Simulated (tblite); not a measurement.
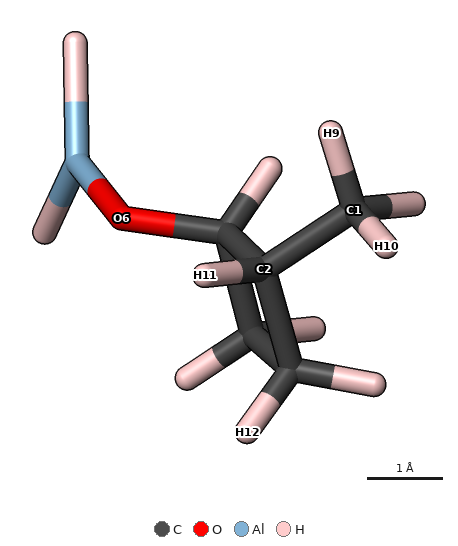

*The starting structure (stick view, seen at a tilt; atoms are numbered from 1 in the order of the input). Sticks mark near contacts.*

**Geometry relaxation of C₅H₁₁AlO**

The run: geometry relaxation of C₅H₁₁AlO. Method and program: GFN2-xTB geometry optimisation, gas phase (tblite 0.8.0).

Input:
```
{"job": {"xc": "GFN2-xTB", "basis": "xTB", "kind": "relax"}, "charge": 0, "multiplicity": 1}
C     -1.965700    -0.098700     1.133900
C     -1.105600     0.255900    -0.084300
C     -0.914200    -0.913400    -1.047300
C      0.569700    -0.921400    -0.765400
C      0.399000     0.229100     0.233800
O      1.009300     1.414100    -0.230700
Al     2.793700     1.471000     0.299600
H     -1.626300    -1.029700     1.626900
H     -1.924300     0.727400     1.875900
H     -3.031900    -0.224900     0.812600
H     -1.438500     1.181000    -0.586100
H     -1.146300    -0.619000    -2.098700
H     -1.432900    -1.849800    -0.728500
H      0.895800    -1.866200    -0.253600
H      1.178000    -0.659400    -1.647300
H      0.624600    -0.035000     1.299200
H      3.921900     0.833700    -0.626500
H      3.184900     2.111600     1.708000
```

The first line tells a small driver script what to run in tblite; the rest is the geometry in Å.

Machine: 1 CPU thread, shared host.

Launch command:
```bash
OMP_NUM_THREADS=1 python <driver script> task.json out
```

The program's output:
```
step      E/eV     max force
  0    -584.35633    3.385
  1    -584.66914    2.464
  2    -584.86851    1.446
  3    -584.92616    0.874
  4    -584.99561    0.464
  5    -585.00742    0.371
  6    -585.02394    0.292
  7    -585.03301    0.316
  8    -585.04682    0.289
  9    -585.05854    0.308
 10    -585.07601    0.314
 11    -585.09804    0.403
 12    -585.12758    0.539
 13    -585.16583    0.628
 14    -585.21881    0.641
 15    -585.28229    0.555
 16    -585.33357    0.518
 17    -585.35856    0.367
 18    -585.37591    0.307
 19    -585.39115    0.311
 20    -585.40580    0.324
 21    -585.41801    0.404
 22    -585.43314    0.344
 23    -585.44882    0.307
 24    -585.48369    0.345
 25    -585.49806    0.295
 26    -585.51726    0.248
 27    -585.52776    0.251
 28    -585.53920    0.297
 29    -585.54833    0.225
 30    -585.55625    0.210
 31    -585.56204    0.184
 32    -585.56783    0.184
 33    -585.57334    0.183
 34    -585.57725    0.161
 35    -585.57976    0.115
 36    -585.58191    0.098
 37    -585.58468    0.115
 38    -585.58741    0.133
 39    -585.59044    0.141
 40    -585.59350    0.148
 41    -585.59649    0.122
 42    -585.59903    0.117
 43    -585.60095    0.113
 44    -585.60240    0.094
 45    -585.60361    0.067
 46    -585.60472    0.067
 47    -585.60581    0.072
 48    -585.60690    0.071
 49    -585.60799    0.073
 50    -585.60904    0.076
 51    -585.61002    0.070
 52    -585.61100    0.075
 53    -585.61204    0.080
 54    -585.61315    0.076
 55    -585.61426    0.089
 56    -585.61538    0.089
 57    -585.61656    0.073
 58    -585.61770    0.075
 59    -585.61855    0.059
 60    -585.61911    0.048
 61    -585.61954    0.043
 62    -585.62002    0.043
 63    -585.62053    0.045
 64    -585.62097    0.047
 65    -585.62132    0.036
 66    -585.62165    0.035
 67    -585.62201    0.041
 68    -585.62241    0.048
 69    -585.62284    0.053
 70    -585.62334    0.048
 71    -585.62390    0.047
 72    -585.62439    0.042
 73    -585.62470    0.030
 74    -585.62485    0.028
 75    -585.62496    0.027
 76    -585.62509    0.026
 77    -585.62521    0.031
 78    -585.62530    0.020
 79    -585.62534    0.016
 80    -585.62536    0.012
 81    -585.62538    0.012
 82    -585.62540    0.012
 83    -585.62541    0.014
 84    -585.62543    0.013
 85    -585.62546    0.015
 86    -585.62551    0.023
 87    -585.62558    0.025
 88    -585.62567    0.028
 89    -585.62576    0.026
 90    -585.62584    0.025
 91    -585.62593    0.030
 92    -585.62605    0.034
 93    -585.62621    0.039
 94    -585.62639    0.033
 95    -585.62656    0.028
 96    -585.62673    0.032
 97    -585.62690    0.027
 98    -585.62706    0.029
 99    -585.62719    0.023
100    -585.62730    0.033
101    -585.62738    0.032
102    -585.62745    0.021
103    -585.62752    0.019
104    -585.62758    0.017
105    -585.62764    0.018
106    -585.62769    0.015
107    -585.62774    0.016
108    -585.62778    0.012
109    -585.62781    0.012
110    -585.62783    0.008
111    -585.62784    0.007
112    -585.62785    0.005
113    -585.62785    0.005
114    -585.62786    0.005
115    -585.62786    0.005
116    -585.62786    0.006
117    -585.62787    0.008
118    -585.62788    0.010
119    -585.62789    0.008
120    -585.62790    0.007
121    -585.62791    0.007
122    -585.62792    0.014
123    -585.62795    0.020
124    -585.62797    0.019
125    -585.62800    0.012
126    -585.62801    0.008
127    -585.62802    0.007
128    -585.62802    0.006
129    -585.62803    0.004
130    -585.62803    0.003
```

Trajectory as extended XYZ (Å, eV, eV/Å), 12 frames, from step=0 to step=130:
```
18
Properties=species:S:1:pos:R:3:forces:R:3 step=0 energy=-584.35633
C    -1.9657   -0.0987    1.1339   -0.7620   0.4680   0.0630
C    -1.1056    0.2559   -0.0843   -0.7250  -0.2970   0.8520
C    -0.9142   -0.9134   -1.0473   -0.9780  -0.3160  -0.9700
C     0.5697   -0.9214   -0.7654    0.8330  -1.1870   0.4850
C     0.3990    0.2291    0.2338   -0.1770   0.4910  -0.4850
O     1.0093    1.4141   -0.2307    3.0420  -0.0700   1.4840
Al    2.7937    1.4710    0.2996   -1.7390   0.2840  -0.7020
H    -1.6263   -1.0297    1.6269   -0.1530   0.5440  -0.4000
H    -1.9243    0.7274    1.8759   -0.0600  -0.5550  -0.4250
H    -3.0319   -0.2249    0.8126    0.8790   0.0480   0.3540
H    -1.4385    1.1810   -0.5861    0.1680  -0.3060   0.4340
H    -1.1463   -0.6190   -2.0987   -0.0640  -0.6160   0.7350
H    -1.4329   -1.8498   -0.7285    0.2280   0.7810  -0.5300
H     0.8958   -1.8662   -0.2536    0.0980   0.7380  -0.7160
H     1.1780   -0.6594   -1.6473   -0.0030  -0.2470   0.6180
H     0.6246   -0.0350    1.2992    0.0420   0.3080  -0.6240
H     3.9219    0.8337   -0.6265   -0.4500   0.2280   0.3800
H     3.1849    2.1116    1.7080   -0.1780  -0.2960  -0.5530
18
Properties=species:S:1:pos:R:3:forces:R:3 step=11 energy=-585.09804
C    -1.9865   -0.0584    1.1223   -0.1520   0.0730  -0.0490
C    -1.1207    0.2591   -0.0878    0.0930  -0.0300   0.1280
C    -0.9441   -0.9182   -1.0751   -0.1540  -0.0780  -0.1020
C     0.5611   -0.9710   -0.7622    0.1230  -0.2070   0.0990
C     0.3902    0.1705    0.2539   -0.0910  -0.0980  -0.0880
O     1.2340    1.2526    0.0105    0.1480   0.0600   0.1640
Al    2.8271    1.6234    0.2426    0.1090  -0.3040   0.2380
H    -1.6378   -0.9736    1.5886   -0.0280  -0.0980   0.0630
H    -1.9483    0.7392    1.8622    0.0860   0.0280  -0.0680
H    -3.0254   -0.1903    0.8301   -0.0330  -0.0260  -0.0560
H    -1.4495    1.2025   -0.5329    0.2170  -0.1150  -0.0670
H    -1.1977   -0.7042   -2.1161    0.1450   0.1040   0.1410
H    -1.5050   -1.8115   -0.7897    0.1370   0.0850   0.0810
H     0.9556   -1.8917   -0.3166   -0.2650   0.0850  -0.1440
H     1.2247   -0.6918   -1.5856   -0.2320   0.0430   0.0870
H     0.5467   -0.1451    1.2953   -0.0680  -0.0380  -0.1530
H     3.8859    0.9264   -0.6695   -0.1080   0.3790   0.0850
H     3.1809    2.1886    1.6513    0.0750   0.1380  -0.3600
18
Properties=species:S:1:pos:R:3:forces:R:3 step=23 energy=-585.44882
C    -2.0284    0.0218    1.0768   -0.0950  -0.0860   0.1250
C    -1.0443    0.2399   -0.0562   -0.0590  -0.0590   0.0370
C    -0.9695   -0.9169   -1.0731   -0.0060  -0.0310   0.0110
C     0.5216   -1.0874   -0.7721   -0.0420  -0.0380  -0.0490
C     0.4081   -0.0859    0.3835    0.1650   0.0600  -0.0300
O     1.4218    0.8662    0.4016   -0.0230   0.2060  -0.1040
Al    2.8590    1.6575    0.3265    0.2540   0.1720  -0.0020
H    -1.7860   -0.9103    1.5813   -0.0060  -0.0520   0.0850
H    -1.9761    0.8251    1.8051    0.0150   0.0850   0.0070
H    -3.0509   -0.0688    0.7286   -0.1070   0.1480  -0.1850
H    -1.2017    1.2079   -0.5324    0.2120   0.0500   0.0950
H    -1.2150   -0.6728   -2.0993    0.0260   0.1600  -0.1390
H    -1.5667   -1.7753   -0.7929   -0.1110  -0.1380   0.1670
H     0.8585   -2.0737   -0.4896    0.0390  -0.2940   0.0220
H     1.1579   -0.7077   -1.5666    0.0710   0.0790   0.0170
H     0.3953   -0.5420    1.3777    0.0020  -0.2100  -0.0440
H     3.8745    1.4095   -0.8031   -0.1390  -0.0570  -0.0740
H     3.3331    2.6192    1.4255   -0.1940   0.0050   0.0630
18
Properties=species:S:1:pos:R:3:forces:R:3 step=35 energy=-585.57976
C    -2.0481    0.0874    1.0724    0.0550   0.0250  -0.0450
C    -0.9372    0.1899    0.0382   -0.0150  -0.0040  -0.0570
C    -0.9541   -0.9086   -1.0430   -0.0240  -0.0460  -0.0310
C     0.5373   -1.1703   -0.7989    0.0170  -0.0610   0.0060
C     0.5007   -0.2465    0.4344   -0.0960  -0.0260  -0.0230
O     1.4912    0.7313    0.4569   -0.0920  -0.0660   0.0190
Al    2.7871    1.7291    0.3206    0.0320   0.0330  -0.0330
H    -1.9992   -0.8612    1.6042    0.0720   0.0430   0.0230
H    -1.9937    0.9051    1.7894    0.0080  -0.0840  -0.0080
H    -3.0116    0.1282    0.5626    0.0540   0.0840   0.0580
H    -0.9261    1.1921   -0.3937    0.0540   0.0290  -0.0120
H    -1.2229   -0.6000   -2.0524    0.0360   0.0650   0.0700
H    -1.5923   -1.7451   -0.7615    0.0560  -0.0210   0.0120
H     0.8191   -2.2023   -0.6015    0.0090  -0.0040  -0.0100
H     1.1823   -0.7611   -1.5749   -0.0250   0.0040   0.0370
H     0.5332   -0.7965    1.3814   -0.0720   0.0150  -0.0090
H     3.6931    1.5636   -0.9092   -0.0010   0.0460   0.0190
H     3.1324    2.7711    1.3963   -0.0680  -0.0320  -0.0160
18
Properties=species:S:1:pos:R:3:forces:R:3 step=47 energy=-585.60581
C    -2.0064    0.1391    1.0714    0.0260  -0.0070  -0.0280
C    -0.8980    0.1840    0.0369    0.0450  -0.0250  -0.0360
C    -0.9425   -0.9113   -1.0446   -0.0070  -0.0210  -0.0340
C     0.5419   -1.2143   -0.7994   -0.0480   0.0040  -0.0160
C     0.5026   -0.3205    0.4538    0.0650  -0.0200  -0.0050
O     1.5109    0.6314    0.5124    0.0190   0.0260  -0.0020
Al    2.7181    1.7240    0.3017   -0.0320   0.0070   0.0430
H    -2.0027   -0.8206    1.5849    0.0030   0.0240   0.0250
H    -1.8967    0.9340    1.8055    0.0320  -0.0280  -0.0010
H    -2.9669    0.2526    0.5737   -0.0370   0.0480   0.0270
H    -0.8080    1.1835   -0.3944   -0.0480   0.0110  -0.0090
H    -1.2027   -0.5783   -2.0442   -0.0020   0.0100  -0.0710
H    -1.5927   -1.7373   -0.7679   -0.0270  -0.0300   0.0190
H     0.8089   -2.2565   -0.6400   -0.0080   0.0050   0.0110
H     1.1979   -0.7805   -1.5530   -0.0240  -0.0280   0.0210
H     0.4782   -0.8880    1.3894    0.0420   0.0030   0.0280
H     3.6152    1.6769   -0.9446   -0.0030   0.0040   0.0150
H     2.9344    2.7882    1.3797    0.0060   0.0180   0.0130
18
Properties=species:S:1:pos:R:3:forces:R:3 step=59 energy=-585.61855
C    -1.9649    0.1687    1.0796    0.0030  -0.0110  -0.0120
C    -0.8895    0.1663    0.0102    0.0020   0.0090   0.0110
C    -0.9485   -0.9367   -1.0642   -0.0300   0.0170   0.0010
C     0.5290   -1.2593   -0.8089    0.0100   0.0080   0.0080
C     0.5065   -0.3485    0.4319   -0.0010   0.0410   0.0060
O     1.5119    0.6071    0.4835    0.0350   0.0110   0.0260
Al    2.6720    1.7593    0.3427   -0.0330  -0.0240  -0.0230
H    -2.0077   -0.7995    1.5756   -0.0220   0.0300   0.0020
H    -1.7468    0.9355    1.8206   -0.0230  -0.0440   0.0190
H    -2.9395    0.3768    0.6409    0.0310  -0.0010   0.0050
H    -0.8016    1.1637   -0.4292    0.0300  -0.0310  -0.0200
H    -1.1830   -0.6009   -2.0701   -0.0490   0.0030  -0.0320
H    -1.6178   -1.7498   -0.7941   -0.0170  -0.0140   0.0200
H     0.7780   -2.3028   -0.6353    0.0070  -0.0180   0.0210
H     1.1911   -0.8465   -1.5661    0.0210  -0.0190  -0.0330
H     0.4833   -0.9032    1.3770    0.0080   0.0230  -0.0250
H     3.5751    1.7448   -0.8956    0.0350   0.0190   0.0010
H     2.8438    2.8313    1.4229   -0.0060   0.0010   0.0260
18
Properties=species:S:1:pos:R:3:forces:R:3 step=70 energy=-585.62334
C    -1.9515    0.1736    1.0797   -0.0200   0.0050   0.0200
C    -0.8876    0.1671   -0.0007   -0.0400  -0.0090  -0.0120
C    -0.9603   -0.9473   -1.0623    0.0070  -0.0230  -0.0150
C     0.5219   -1.2697   -0.8164   -0.0100  -0.0170   0.0000
C     0.5119   -0.3395    0.4119   -0.0030   0.0000  -0.0200
O     1.5146    0.6188    0.4570    0.0450   0.0070  -0.0020
Al    2.6725    1.7772    0.3507   -0.0080  -0.0100  -0.0050
H    -2.0183   -0.8038    1.5557   -0.0140   0.0190  -0.0420
H    -1.7076    0.9086    1.8440   -0.0030   0.0130  -0.0110
H    -2.9235    0.4219    0.6560    0.0300  -0.0140   0.0150
H    -0.8033    1.1550   -0.4610    0.0020   0.0040   0.0340
H    -1.2140   -0.6223   -2.0686    0.0140  -0.0030   0.0020
H    -1.6269   -1.7591   -0.7782    0.0060   0.0070   0.0320
H     0.7606   -2.3107   -0.6096    0.0080   0.0020  -0.0280
H     1.1839   -0.8904   -1.5927   -0.0230   0.0010   0.0220
H     0.4938   -0.8893    1.3592    0.0140   0.0210   0.0010
H     3.6121    1.7872   -0.8635    0.0020   0.0160   0.0240
H     2.8129    2.8291    1.4598   -0.0070  -0.0180  -0.0140
18
Properties=species:S:1:pos:R:3:forces:R:3 step=82 energy=-585.62540
C    -1.9425    0.1835    1.0783    0.0030   0.0030  -0.0010
C    -0.8813    0.1658   -0.0048    0.0020  -0.0010   0.0020
C    -0.9659   -0.9565   -1.0571   -0.0050   0.0000   0.0040
C     0.5154   -1.2844   -0.8196   -0.0010   0.0020  -0.0060
C     0.5188   -0.3467    0.4024   -0.0010  -0.0010   0.0010
O     1.5277    0.6070    0.4355   -0.0040   0.0000   0.0030
Al    2.6669    1.7846    0.3517    0.0000   0.0050   0.0110
H    -2.0370   -0.8002    1.5341    0.0000   0.0030   0.0000
H    -1.6793    0.9001    1.8531    0.0010   0.0060  -0.0010
H    -2.9068    0.4633    0.6594   -0.0020   0.0010   0.0000
H    -0.7916    1.1534   -0.4642   -0.0010  -0.0040  -0.0030
H    -1.2252   -0.6426   -2.0652   -0.0030  -0.0010   0.0010
H    -1.6338   -1.7598   -0.7531   -0.0010  -0.0070   0.0010
H     0.7539   -2.3258   -0.6167    0.0060  -0.0030   0.0010
H     1.1708   -0.9079   -1.6016    0.0020   0.0090  -0.0070
H     0.5056   -0.8863    1.3552    0.0030  -0.0030   0.0000
H     3.6290    1.8347   -0.8413    0.0050  -0.0020  -0.0020
H     2.7664    2.8242    1.4752   -0.0020  -0.0050  -0.0040
18
Properties=species:S:1:pos:R:3:forces:R:3 step=94 energy=-585.62639
C    -1.9413    0.1994    1.0797    0.0030   0.0100  -0.0080
C    -0.8861    0.1554   -0.0088    0.0080   0.0250   0.0130
C    -0.9741   -0.9801   -1.0464   -0.0230   0.0200   0.0090
C     0.5177   -1.2744   -0.8371    0.0070  -0.0140  -0.0050
C     0.5190   -0.3485    0.3928   -0.0040   0.0040   0.0000
O     1.5252    0.6080    0.4347   -0.0150   0.0060   0.0060
Al    2.6705    1.7810    0.3647   -0.0030  -0.0150   0.0130
H    -2.0434   -0.7762    1.5514    0.0000   0.0170  -0.0020
H    -1.6678    0.9277    1.8407    0.0060  -0.0160  -0.0060
H    -2.9047    0.4845    0.6609    0.0080  -0.0180   0.0040
H    -0.7975    1.1330   -0.4885    0.0010   0.0160   0.0010
H    -1.2607   -0.6793   -2.0508   -0.0100  -0.0130  -0.0120
H    -1.6210   -1.7916   -0.7205    0.0070  -0.0130   0.0130
H     0.7925   -2.3090   -0.6500   -0.0030  -0.0320  -0.0090
H     1.1440   -0.8692   -1.6282    0.0240   0.0080  -0.0060
H     0.5086   -0.8992    1.3397    0.0020   0.0070  -0.0120
H     3.6619    1.8290   -0.8050   -0.0060  -0.0050  -0.0030
H     2.7485    2.8157    1.4920    0.0000   0.0150   0.0050
18
Properties=species:S:1:pos:R:3:forces:R:3 step=106 energy=-585.62769
C    -1.9322    0.2216    1.0781    0.0090   0.0000  -0.0070
C    -0.8872    0.1500   -0.0180    0.0040   0.0010  -0.0140
C    -0.9846   -1.0028   -1.0355    0.0060  -0.0110   0.0010
C     0.5186   -1.2661   -0.8629    0.0020   0.0020   0.0020
C     0.5189   -0.3534    0.3776   -0.0010   0.0000   0.0010
O     1.5214    0.6053    0.4389    0.0030  -0.0070  -0.0050
Al    2.6683    1.7776    0.3947    0.0010  -0.0020  -0.0150
H    -2.0393   -0.7444    1.5675    0.0000   0.0030   0.0000
H    -1.6423    0.9586    1.8239   -0.0010  -0.0010   0.0030
H    -2.8966    0.5087    0.6641   -0.0020  -0.0090   0.0020
H    -0.7967    1.1179   -0.5167    0.0030   0.0120  -0.0060
H    -1.3134   -0.7361   -2.0371    0.0040   0.0120   0.0070
H    -1.5972   -1.8235   -0.6682   -0.0070  -0.0020   0.0070
H     0.8213   -2.2980   -0.7004   -0.0020   0.0020   0.0080
H     1.1215   -0.8327   -1.6582   -0.0100   0.0050  -0.0030
H     0.5057   -0.9176    1.3161   -0.0010  -0.0070   0.0000
H     3.6824    1.8184   -0.7565   -0.0070  -0.0050   0.0080
H     2.7229    2.8227    1.5140   -0.0020   0.0080   0.0100
18
Properties=species:S:1:pos:R:3:forces:R:3 step=118 energy=-585.62788
C    -1.9289    0.2247    1.0770    0.0020  -0.0010  -0.0020
C    -0.8857    0.1511   -0.0205    0.0010  -0.0010  -0.0020
C    -0.9866   -1.0057   -1.0330    0.0030  -0.0020  -0.0010
C     0.5178   -1.2657   -0.8664    0.0010   0.0010   0.0020
C     0.5198   -0.3542    0.3747   -0.0010   0.0000   0.0010
O     1.5241    0.6019    0.4382   -0.0040   0.0010  -0.0010
Al    2.6671    1.7780    0.3993   -0.0040   0.0020   0.0090
H    -2.0324   -0.7402    1.5692    0.0020   0.0020   0.0050
H    -1.6404    0.9647    1.8204   -0.0010   0.0000   0.0000
H    -2.8953    0.5062    0.6638    0.0000  -0.0020   0.0000
H    -0.7949    1.1176   -0.5224    0.0020   0.0010   0.0000
H    -1.3202   -0.7414   -2.0335    0.0010   0.0010   0.0010
H    -1.5973   -1.8249   -0.6587    0.0000   0.0000  -0.0010
H     0.8258   -2.2962   -0.7050   -0.0060   0.0000  -0.0020
H     1.1142   -0.8283   -1.6644   -0.0020  -0.0010   0.0000
H     0.5046   -0.9210    1.3116    0.0010   0.0000   0.0000
H     3.6841    1.8138   -0.7474    0.0070   0.0020  -0.0030
H     2.7153    2.8259    1.5185   -0.0010  -0.0030  -0.0060
18
Properties=species:S:1:pos:R:3:forces:R:3 step=130 energy=-585.62803
C    -1.9250    0.2269    1.0790   -0.0010   0.0000   0.0000
C    -0.8847    0.1508   -0.0210   -0.0010  -0.0010   0.0000
C    -0.9899   -1.0061   -1.0329    0.0010   0.0000  -0.0010
C     0.5148   -1.2671   -0.8714    0.0000  -0.0010  -0.0010
C     0.5213   -0.3560    0.3701    0.0000  -0.0020  -0.0010
O     1.5260    0.5998    0.4327    0.0000   0.0000   0.0010
Al    2.6672    1.7780    0.4038    0.0000  -0.0010  -0.0020
H    -2.0156   -0.7320    1.5854    0.0020   0.0010  -0.0010
H    -1.6434    0.9806    1.8112   -0.0010  -0.0030  -0.0010
H    -2.8959    0.4907    0.6646    0.0020   0.0010   0.0020
H    -0.7936    1.1168   -0.5241   -0.0010  -0.0010   0.0010
H    -1.3265   -0.7416   -2.0322   -0.0010   0.0010   0.0010
H    -1.5999   -1.8249   -0.6565    0.0000   0.0010  -0.0010
H     0.8214   -2.2981   -0.7114    0.0000   0.0000   0.0000
H     1.1084   -0.8307   -1.6719    0.0000   0.0010   0.0010
H     0.5083   -0.9240    1.3063   -0.0010   0.0010   0.0010
H     3.7006    1.8126   -0.7288    0.0020  -0.0010   0.0000
H     2.6978    2.8305    1.5184   -0.0010   0.0030   0.0010
```

Key numbers:

- outcome: converged
- total energy: −585.6280 eV
- wall time: 1.2 s
- peak memory: 0.18 GiB

Hardware: one thread of Arm Neoverse N1. The machine was shared with other jobs.
